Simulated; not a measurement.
## Molecular dynamics of CH₁₀Si₂ (part 1 of 4)

- system: CH₁₀Si₂
- method: RKS PBE0/def2-SVP

It belongs to a series of runs on one base structure; here: dynamics from the highest image of the converged band.

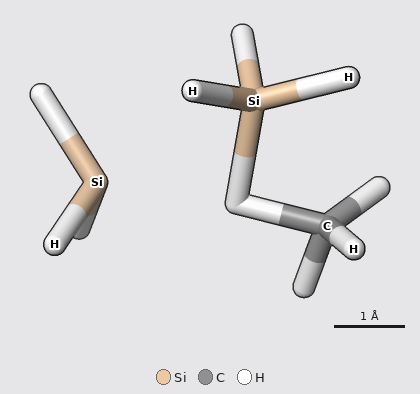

Fig. 1: The input geometry (stick view, seen at a tilt). Bond lengths as drawn: C–H 1.10 to 1.35 Å and H–Si 1.49 to 1.66 Å.

Input:
```yaml
crystal:
  periodic: [false, false, false]
  atoms:
    - { symbol: Si, position_ang: [-0.215121, -0.018168, 0.13658] }
    - { symbol: C, position_ang: [0.299327, 0.071193, 2.265969] }
    - { symbol: H, position_ang: [-0.318396, 0.116785, 3.181439] }
    - { symbol: H, position_ang: [0.855123, -0.876787, 2.257202] }
    - { symbol: H, position_ang: [0.972411, 0.938684, 2.239278] }
    - { symbol: H, position_ang: [1.297815, -0.055996, -0.025306] }
    - { symbol: H, position_ang: [-0.584319, 1.126335, -0.761298] }
    - { symbol: H, position_ang: [-0.667189, -1.389022, -0.229781] }
    - { symbol: Si, position_ang: [-2.774792, 0.441534, 0.887682] }
    - { symbol: H, position_ang: [-3.363255, 0.015453, -0.428286] }
    - { symbol: H, position_ang: [-3.567942, -0.25779, 1.961501] }
    - { symbol: H, position_ang: [-3.068259, 1.910918, 1.028818] }
    - { symbol: H, position_ang: [-0.890403, 0.19776, 1.641203] }
basis:
  gaussian: { orbitals: def2-SVP }
hamiltonian:
  xc: pbe0
md:
  timestep: 0.5
  n_steps: 200
  ensemble: nve
  temperature: 300.0
  initial_velocities: maxwell_boltzmann
  seed: 11895
```

Machine: 2 threads of Arm Neoverse V2, 24 GiB of memory available, shared host.

Launched with:
```bash
dft run input.yaml --threads 2 --pin off --max-ram 3072MiB --backend cpu --events-out ev --progress --plain --runs-dir out
```

What the program printed:
```
Engine: dft, aarch64-unknown-linux-gnu
Functional definition: PBE0
  parameter a = 0.25
  parameter kappa = 0.804
  parameter beta = 0.06672455060314922
  exchange = (1 - a)*pbe_x(kappa = kappa, mu = beta*pi^2/3) + a*exact_x
  correlation = pbe_c(beta = beta)
1068 factors; integrals over basis functions are off by at most 4.4e-4 eV
mean field evaluation 1: about -16934.0336 eV, gradient 3.6e1 eV
mean field evaluation 2: about -16932.3028 eV, gradient 4.2e1 eV
mean field evaluation 4: about -16937.2785 eV, gradient 1.2e0 eV
mean field evaluation 8: about -16937.2918 eV, gradient 1.2e-2 eV
mean field -16937.29185062 eV, -622.4339950017 hartree, gradient 2.2e-5 eV, S^2 0.000000; 0 other end points of the search recorded, 0 dependent functions left out
the calculation of the forces begins
reference -16937.29188121 eV, -622.4339961256 hartree; 22, 22 occupied and 78, 78 virtual orbitals, 1068 factors
md step     0: t =     0.00 fs  T =   300.0 K  F+E_penalty+E_count = -16937.29185062 eV  E_kin = 0.426558 eV  conserved = -16936.86529263 eV  (23 SCF iters)
these checks for a lower state are left out or cut short: starts, cluster_reference, orbital_swaps, neighbouring_geometries, increment
1068 factors; integrals over basis functions are off by at most 4.5e-4 eV
mean field evaluation 16: about -16937.2747 eV, gradient 3.3e-3 eV
mean field -16937.28246170 eV, -622.4336499649 hartree, gradient 4.8e-5 eV, S^2 0.000000; 0 other end points of the search recorded, 0 dependent functions left out
the calculation of the forces begins
reference -16937.28249230 eV, -622.4336510895 hartree; 22, 22 occupied and 78, 78 virtual orbitals, 1068 factors
md step     1: t =     0.50 fs  T =   293.5 K  F+E_penalty+E_count = -16937.28246170 eV  E_kin = 0.417305 eV  conserved = -16936.86515673 eV  (25 SCF iters)
[... from here on the SCF iterations and repeated set-up lines of each step are left out, up to the last step ...]
md step     2: t =     1.00 fs  T =   275.5 K  F+E_penalty+E_count = -16937.25657664 eV  E_kin = 0.391770 eV  conserved = -16936.86480636 eV  (25 SCF iters)
md step     3: t =     1.50 fs  T =   249.9 K  F+E_penalty+E_count = -16937.21966339 eV  E_kin = 0.355331 eV  conserved = -16936.86433249 eV  (25 SCF iters)
md step     4: t =     2.00 fs  T =   221.7 K  F+E_penalty+E_count = -16937.17913443 eV  E_kin = 0.315276 eV  conserved = -16936.86385803 eV  (24 SCF iters)
md step     5: t =     2.50 fs  T =   196.2 K  F+E_penalty+E_count = -16937.14241948 eV  E_kin = 0.278917 eV  conserved = -16936.86350203 eV  (24 SCF iters)
md step     6: t =     3.00 fs  T =   177.1 K  F+E_penalty+E_count = -16937.11511613 eV  E_kin = 0.251779 eV  conserved = -16936.86333683 eV  (24 SCF iters)
md step     7: t =     3.50 fs  T =   166.3 K  F+E_penalty+E_count = -16937.09985261 eV  E_kin = 0.236485 eV  conserved = -16936.86336761 eV  (24 SCF iters)
md step     8: t =     4.00 fs  T =   163.6 K  F+E_penalty+E_count = -16937.09619086 eV  E_kin = 0.232651 eV  conserved = -16936.86354019 eV  (24 SCF iters)
md step     9: t =     4.50 fs  T =   167.2 K  F+E_penalty+E_count = -16937.10144253 eV  E_kin = 0.237669 eV  conserved = -16936.86377311 eV  (24 SCF iters)
md step    10: t =     5.00 fs  T =   174.4 K  F+E_penalty+E_count = -16937.11193209 eV  E_kin = 0.247943 eV  conserved = -16936.86398945 eV  (24 SCF iters)
md step    11: t =     5.50 fs  T =   182.9 K  F+E_penalty+E_count = -16937.12421736 eV  E_kin = 0.260082 eV  conserved = -16936.86413506 eV  (25 SCF iters)
md step    12: t =     6.00 fs  T =   191.1 K  F+E_penalty+E_count = -16937.13595231 eV  E_kin = 0.271764 eV  conserved = -16936.86418811 eV  (25 SCF iters)
md step    13: t =     6.50 fs  T =   198.4 K  F+E_penalty+E_count = -16937.14624385 eV  E_kin = 0.282084 eV  conserved = -16936.86416032 eV  (24 SCF iters)
md step    14: t =     7.00 fs  T =   204.9 K  F+E_penalty+E_count = -16937.15547575 eV  E_kin = 0.291383 eV  conserved = -16936.86409248 eV  (24 SCF iters)
md step    15: t =     7.50 fs  T =   211.4 K  F+E_penalty+E_count = -16937.16468438 eV  E_kin = 0.300646 eV  conserved = -16936.86403871 eV  (24 SCF iters)
md step    16: t =     8.00 fs  T =   218.5 K  F+E_penalty+E_count = -16937.17473761 eV  E_kin = 0.310696 eV  conserved = -16936.86404137 eV  (24 SCF iters)
md step    17: t =     8.50 fs  T =   226.2 K  F+E_penalty+E_count = -16937.18569933 eV  E_kin = 0.321590 eV  conserved = -16936.86410924 eV  (24 SCF iters)
md step    18: t =     9.00 fs  T =   233.8 K  F+E_penalty+E_count = -16937.19671055 eV  E_kin = 0.332497 eV  conserved = -16936.86421379 eV  (24 SCF iters)
md step    19: t =     9.50 fs  T =   240.6 K  F+E_penalty+E_count = -16937.20644963 eV  E_kin = 0.342146 eV  conserved = -16936.86430398 eV  (24 SCF iters)
md step    20: t =    10.00 fs  T =   245.9 K  F+E_penalty+E_count = -16937.21392957 eV  E_kin = 0.349597 eV  conserved = -16936.86433218 eV  (24 SCF iters)
md step    21: t =    10.50 fs  T =   249.7 K  F+E_penalty+E_count = -16937.21925487 eV  E_kin = 0.354986 eV  conserved = -16936.86426935 eV  (24 SCF iters)
md step    22: t =    11.00 fs  T =   253.2 K  F+E_penalty+E_count = -16937.22408335 eV  E_kin = 0.359977 eV  conserved = -16936.86410624 eV  (24 SCF iters)
md step    23: t =    11.50 fs  T =   258.7 K  F+E_penalty+E_count = -16937.23174247 eV  E_kin = 0.367891 eV  conserved = -16936.86385176 eV  (24 SCF iters)
md step    24: t =    12.00 fs  T =   269.7 K  F+E_penalty+E_count = -16937.24701841 eV  E_kin = 0.383482 eV  conserved = -16936.86353662 eV  (24 SCF iters)
md step    25: t =    12.50 fs  T =   290.0 K  F+E_penalty+E_count = -16937.27553316 eV  E_kin = 0.412299 eV  conserved = -16936.86323458 eV  (24 SCF iters)
md step    26: t =    13.00 fs  T =   323.1 K  F+E_penalty+E_count = -16937.32245873 eV  E_kin = 0.459386 eV  conserved = -16936.86307300 eV  (24 SCF iters)
md step    27: t =    13.50 fs  T =   370.8 K  F+E_penalty+E_count = -16937.39048942 eV  E_kin = 0.527291 eV  conserved = -16936.86319854 eV  (24 SCF iters)
md step    28: t =    14.00 fs  T =   431.8 K  F+E_penalty+E_count = -16937.47765937 eV  E_kin = 0.613974 eV  conserved = -16936.86368548 eV  (24 SCF iters)
md step    29: t =    14.50 fs  T =   500.7 K  F+E_penalty+E_count = -16937.57635785 eV  E_kin = 0.711914 eV  conserved = -16936.86444408 eV  (24 SCF iters)
md step    30: t =    15.00 fs  T =   569.4 K  F+E_penalty+E_count = -16937.67480472 eV  E_kin = 0.809577 eV  conserved = -16936.86522742 eV  (24 SCF iters)
md step    31: t =    15.50 fs  T =   629.5 K  F+E_penalty+E_count = -16937.76085300 eV  E_kin = 0.895104 eV  conserved = -16936.86574867 eV  (24 SCF iters)
md step    32: t =    16.00 fs  T =   675.5 K  F+E_penalty+E_count = -16937.82635881 eV  E_kin = 0.960527 eV  conserved = -16936.86583151 eV  (24 SCF iters)
md step    33: t =    16.50 fs  T =   706.4 K  F+E_penalty+E_count = -16937.86992425 eV  E_kin = 1.004445 eV  conserved = -16936.86547940 eV  (24 SCF iters)
md step    34: t =    17.00 fs  T =   725.9 K  F+E_penalty+E_count = -16937.89690887 eV  E_kin = 1.032060 eV  conserved = -16936.86484873 eV  (24 SCF iters)
md step    35: t =    17.50 fs  T =   740.5 K  F+E_penalty+E_count = -16937.91708801 eV  E_kin = 1.052927 eV  conserved = -16936.86416073 eV  (24 SCF iters)
md step    36: t =    18.00 fs  T =   757.9 K  F+E_penalty+E_count = -16937.94127483 eV  E_kin = 1.077668 eV  conserved = -16936.86360635 eV  (24 SCF iters)
md step    37: t =    18.50 fs  T =   784.2 K  F+E_penalty+E_count = -16937.97833094 eV  E_kin = 1.115039 eV  conserved = -16936.86329159 eV  (24 SCF iters)
md step    38: t =    19.00 fs  T =   823.0 K  F+E_penalty+E_count = -16938.03344422 eV  E_kin = 1.170212 eV  conserved = -16936.86323172 eV  (23 SCF iters)
md step    39: t =    19.50 fs  T =   875.2 K  F+E_penalty+E_count = -16938.10778921 eV  E_kin = 1.244404 eV  conserved = -16936.86338568 eV  (24 SCF iters)
md step    40: t =    20.00 fs  T =   939.2 K  F+E_penalty+E_count = -16938.19910113 eV  E_kin = 1.335406 eV  conserved = -16936.86369482 eV  (23 SCF iters)
md step    41: t =    20.50 fs  T =  1011.7 K  F+E_penalty+E_count = -16938.30258960 eV  E_kin = 1.438488 eV  conserved = -16936.86410118 eV  (23 SCF iters)
md step    42: t =    21.00 fs  T =  1088.2 K  F+E_penalty+E_count = -16938.41188491 eV  E_kin = 1.547339 eV  conserved = -16936.86454614 eV  (23 SCF iters)
md step    43: t =    21.50 fs  T =  1164.0 K  F+E_penalty+E_count = -16938.52002497 eV  E_kin = 1.655067 eV  conserved = -16936.86495765 eV  (23 SCF iters)
md step    44: t =    22.00 fs  T =  1234.6 K  F+E_penalty+E_count = -16938.62063819 eV  E_kin = 1.755393 eV  conserved = -16936.86524522 eV  (23 SCF iters)
md step    45: t =    22.50 fs  T =  1296.9 K  F+E_penalty+E_count = -16938.70936295 eV  E_kin = 1.844047 eV  conserved = -16936.86531606 eV  (23 SCF iters)
md step    46: t =    23.00 fs  T =  1350.4 K  F+E_penalty+E_count = -16938.78522352 eV  E_kin = 1.920099 eV  conserved = -16936.86512469 eV  (23 SCF iters)
md step    47: t =    23.50 fs  T =  1397.1 K  F+E_penalty+E_count = -16938.85124955 eV  E_kin = 1.986523 eV  conserved = -16936.86472667 eV  (23 SCF iters)
md step    48: t =    24.00 fs  T =  1441.2 K  F+E_penalty+E_count = -16938.91350659 eV  E_kin = 2.049203 eV  conserved = -16936.86430405 eV  (23 SCF iters)
md step    49: t =    24.50 fs  T =  1486.9 K  F+E_penalty+E_count = -16938.97829841 eV  E_kin = 2.114208 eV  conserved = -16936.86409004 eV  (23 SCF iters)
md step    50: t =    25.00 fs  T =  1536.4 K  F+E_penalty+E_count = -16939.04876019 eV  E_kin = 2.184559 eV  conserved = -16936.86420162 eV  (23 SCF iters)
md step    51: t =    25.50 fs  T =  1588.5 K  F+E_penalty+E_count = -16939.12319540 eV  E_kin = 2.258661 eV  conserved = -16936.86453426 eV  (23 SCF iters)
md step    52: t =    26.00 fs  T =  1640.0 K  F+E_penalty+E_count = -16939.19662968 eV  E_kin = 2.331796 eV  conserved = -16936.86483352 eV  (22 SCF iters)
md step    53: t =    26.50 fs  T =  1687.7 K  F+E_penalty+E_count = -16939.26454199 eV  E_kin = 2.399654 eV  conserved = -16936.86488844 eV  (22 SCF iters)
md step    54: t =    27.00 fs  T =  1731.1 K  F+E_penalty+E_count = -16939.32600951 eV  E_kin = 2.461340 eV  conserved = -16936.86466919 eV  (22 SCF iters)
md step    55: t =    27.50 fs  T =  1772.3 K  F+E_penalty+E_count = -16939.38422738 eV  E_kin = 2.519909 eV  conserved = -16936.86431789 eV  (21 SCF iters)
md step    56: t =    28.00 fs  T =  1814.8 K  F+E_penalty+E_count = -16939.44447033 eV  E_kin = 2.580436 eV  conserved = -16936.86403406 eV  (22 SCF iters)
md step    57: t =    28.50 fs  T =  1861.8 K  F+E_penalty+E_count = -16939.51112283 eV  E_kin = 2.647166 eV  conserved = -16936.86395691 eV  (22 SCF iters)
md step    58: t =    29.00 fs  T =  1914.0 K  F+E_penalty+E_count = -16939.58554287 eV  E_kin = 2.721436 eV  conserved = -16936.86410735 eV  (22 SCF iters)
md step    59: t =    29.50 fs  T =  1970.1 K  F+E_penalty+E_count = -16939.66564488 eV  E_kin = 2.801234 eV  conserved = -16936.86441040 eV  (24 SCF iters)
md step    60: t =    30.00 fs  T =  2027.1 K  F+E_penalty+E_count = -16939.74695081 eV  E_kin = 2.882195 eV  conserved = -16936.86475588 eV  (22 SCF iters)
md step    61: t =    30.50 fs  T =  2081.2 K  F+E_penalty+E_count = -16939.82422368 eV  E_kin = 2.959170 eV  conserved = -16936.86505393 eV  (22 SCF iters)
md step    62: t =    31.00 fs  T =  2129.3 K  F+E_penalty+E_count = -16939.89284838 eV  E_kin = 3.027587 eV  conserved = -16936.86526091 eV  (22 SCF iters)
md step    63: t =    31.50 fs  T =  2169.1 K  F+E_penalty+E_count = -16939.94958441 eV  E_kin = 3.084220 eV  conserved = -16936.86536449 eV  (22 SCF iters)
md step    64: t =    32.00 fs  T =  2199.6 K  F+E_penalty+E_count = -16939.99281953 eV  E_kin = 3.127456 eV  conserved = -16936.86536321 eV  (22 SCF iters)
md step    65: t =    32.50 fs  T =  2220.6 K  F+E_penalty+E_count = -16940.02264609 eV  E_kin = 3.157399 eV  conserved = -16936.86524733 eV  (22 SCF iters)
md step    66: t =    33.00 fs  T =  2233.7 K  F+E_penalty+E_count = -16940.04103775 eV  E_kin = 3.176042 eV  conserved = -16936.86499527 eV  (22 SCF iters)
md step    67: t =    33.50 fs  T =  2241.8 K  F+E_penalty+E_count = -16940.05214273 eV  E_kin = 3.187544 eV  conserved = -16936.86459866 eV  (22 SCF iters)
md step    68: t =    34.00 fs  T =  2249.3 K  F+E_penalty+E_count = -16940.06230621 eV  E_kin = 3.198197 eV  conserved = -16936.86410924 eV  (22 SCF iters)
md step    69: t =    34.50 fs  T =  2261.4 K  F+E_penalty+E_count = -16940.07913414 eV  E_kin = 3.215457 eV  conserved = -16936.86367709 eV  (22 SCF iters)
md step    70: t =    35.00 fs  T =  2282.7 K  F+E_penalty+E_count = -16940.10913712 eV  E_kin = 3.245624 eV  conserved = -16936.86351286 eV  (21 SCF iters)
md step    71: t =    35.50 fs  T =  2314.5 K  F+E_penalty+E_count = -16940.15459827 eV  E_kin = 3.290844 eV  conserved = -16936.86375382 eV  (21 SCF iters)
md step    72: t =    36.00 fs  T =  2354.2 K  F+E_penalty+E_count = -16940.21161688 eV  E_kin = 3.347285 eV  conserved = -16936.86433198 eV  (22 SCF iters)
md step    73: t =    36.50 fs  T =  2395.6 K  F+E_penalty+E_count = -16940.27120297 eV  E_kin = 3.406223 eV  conserved = -16936.86497983 eV  (22 SCF iters)
md step    74: t =    37.00 fs  T =  2431.9 K  F+E_penalty+E_count = -16940.32326808 eV  E_kin = 3.457868 eV  conserved = -16936.86540047 eV  (22 SCF iters)
md step    75: t =    37.50 fs  T =  2458.5 K  F+E_penalty+E_count = -16940.36105917 eV  E_kin = 3.495605 eV  conserved = -16936.86545404 eV  (22 SCF iters)
md step    76: t =    38.00 fs  T =  2474.3 K  F+E_penalty+E_count = -16940.38331718 eV  E_kin = 3.518100 eV  conserved = -16936.86521701 eV  (21 SCF iters)
md step    77: t =    38.50 fs  T =  2481.5 K  F+E_penalty+E_count = -16940.39327424 eV  E_kin = 3.528387 eV  conserved = -16936.86488738 eV  (23 SCF iters)
md step    78: t =    39.00 fs  T =  2483.5 K  F+E_penalty+E_count = -16940.39579093 eV  E_kin = 3.531157 eV  conserved = -16936.86463368 eV  (23 SCF iters)
md step    79: t =    39.50 fs  T =  2482.9 K  F+E_penalty+E_count = -16940.39480538 eV  E_kin = 3.530299 eV  conserved = -16936.86450680 eV  (23 SCF iters)
md step    80: t =    40.00 fs  T =  2481.3 K  F+E_penalty+E_count = -16940.39247707 eV  E_kin = 3.528025 eV  conserved = -16936.86445197 eV  (23 SCF iters)
md step    81: t =    40.50 fs  T =  2479.5 K  F+E_penalty+E_count = -16940.38989740 eV  E_kin = 3.525511 eV  conserved = -16936.86438651 eV  (23 SCF iters)
md step    82: t =    41.00 fs  T =  2478.4 K  F+E_penalty+E_count = -16940.38823603 eV  E_kin = 3.523961 eV  conserved = -16936.86427512 eV  (23 SCF iters)
md step    83: t =    41.50 fs  T =  2479.2 K  F+E_penalty+E_count = -16940.38925977 eV  E_kin = 3.525115 eV  conserved = -16936.86414508 eV  (23 SCF iters)
md step    84: t =    42.00 fs  T =  2483.3 K  F+E_penalty+E_count = -16940.39494003 eV  E_kin = 3.530880 eV  conserved = -16936.86405967 eV  (22 SCF iters)
md step    85: t =    42.50 fs  T =  2491.4 K  F+E_penalty+E_count = -16940.40653490 eV  E_kin = 3.542461 eV  conserved = -16936.86407352 eV  (22 SCF iters)
md step    86: t =    43.00 fs  T =  2503.5 K  F+E_penalty+E_count = -16940.42379761 eV  E_kin = 3.559600 eV  conserved = -16936.86419773 eV  (22 SCF iters)
md step    87: t =    43.50 fs  T =  2518.1 K  F+E_penalty+E_count = -16940.44482524 eV  E_kin = 3.580436 eV  conserved = -16936.86438904 eV  (22 SCF iters)
md step    88: t =    44.00 fs  T =  2533.4 K  F+E_penalty+E_count = -16940.46669017 eV  E_kin = 3.602116 eV  conserved = -16936.86457420 eV  (23 SCF iters)
md step    89: t =    44.50 fs  T =  2547.2 K  F+E_penalty+E_count = -16940.48650502 eV  E_kin = 3.621807 eV  conserved = -16936.86469834 eV  (23 SCF iters)
md step    90: t =    45.00 fs  T =  2558.2 K  F+E_penalty+E_count = -16940.50219608 eV  E_kin = 3.637423 eV  conserved = -16936.86477343 eV  (22 SCF iters)
md step    91: t =    45.50 fs  T =  2565.3 K  F+E_penalty+E_count = -16940.51231874 eV  E_kin = 3.647441 eV  conserved = -16936.86487790 eV  (23 SCF iters)
md step    92: t =    46.00 fs  T =  2567.0 K  F+E_penalty+E_count = -16940.51499159 eV  E_kin = 3.649915 eV  conserved = -16936.86507670 eV  (23 SCF iters)
md step    93: t =    46.50 fs  T =  2561.2 K  F+E_penalty+E_count = -16940.50706418 eV  E_kin = 3.641735 eV  conserved = -16936.86532917 eV  (22 SCF iters)
md step    94: t =    47.00 fs  T =  2545.5 K  F+E_penalty+E_count = -16940.48483169 eV  E_kin = 3.619358 eV  conserved = -16936.86547327 eV  (22 SCF iters)
md step    95: t =    47.50 fs  T =  2518.6 K  F+E_penalty+E_count = -16940.44643840 eV  E_kin = 3.581106 eV  conserved = -16936.86533281 eV  (22 SCF iters)
md step    96: t =    48.00 fs  T =  2482.3 K  F+E_penalty+E_count = -16940.39439314 eV  E_kin = 3.529526 eV  conserved = -16936.86486750 eV  (21 SCF iters)
md step    97: t =    48.50 fs  T =  2441.8 K  F+E_penalty+E_count = -16940.33607741 eV  E_kin = 3.471846 eV  conserved = -16936.86423133 eV  (22 SCF iters)
md step    98: t =    49.00 fs  T =  2403.7 K  F+E_penalty+E_count = -16940.28141696 eV  E_kin = 3.417729 eV  conserved = -16936.86368836 eV  (22 SCF iters)
md step    99: t =    49.50 fs  T =  2374.0 K  F+E_penalty+E_count = -16940.23894600 eV  E_kin = 3.375501 eV  conserved = -16936.86344534 eV  (22 SCF iters)
md step   100: t =    50.00 fs  T =  2355.5 K  F+E_penalty+E_count = -16940.21267259 eV  E_kin = 3.349133 eV  conserved = -16936.86353919 eV  (22 SCF iters)
md step   101: t =    50.50 fs  T =  2347.3 K  F+E_penalty+E_count = -16940.20143996 eV  E_kin = 3.337592 eV  conserved = -16936.86384827 eV  (22 SCF iters)
md step   102: t =    51.00 fs  T =  2346.5 K  F+E_penalty+E_count = -16940.20062777 eV  E_kin = 3.336421 eV  conserved = -16936.86420653 eV  (22 SCF iters)
md step   103: t =    51.50 fs  T =  2349.1 K  F+E_penalty+E_count = -16940.20462511 eV  E_kin = 3.340123 eV  conserved = -16936.86450242 eV  (22 SCF iters)
md step   104: t =    52.00 fs  T =  2351.8 K  F+E_penalty+E_count = -16940.20860227 eV  E_kin = 3.343899 eV  conserved = -16936.86470363 eV  (22 SCF iters)
md step   105: t =    52.50 fs  T =  2352.0 K  F+E_penalty+E_count = -16940.20911205 eV  E_kin = 3.344282 eV  conserved = -16936.86482973 eV  (22 SCF iters)
```

Time and hardware: the PBE0/def2-SVP dynamics run behind this (13 atoms in its input) took 5.3 min of wall time on 2 threads of Arm Neoverse V2. The machine was shared with other jobs. The program was a development build.
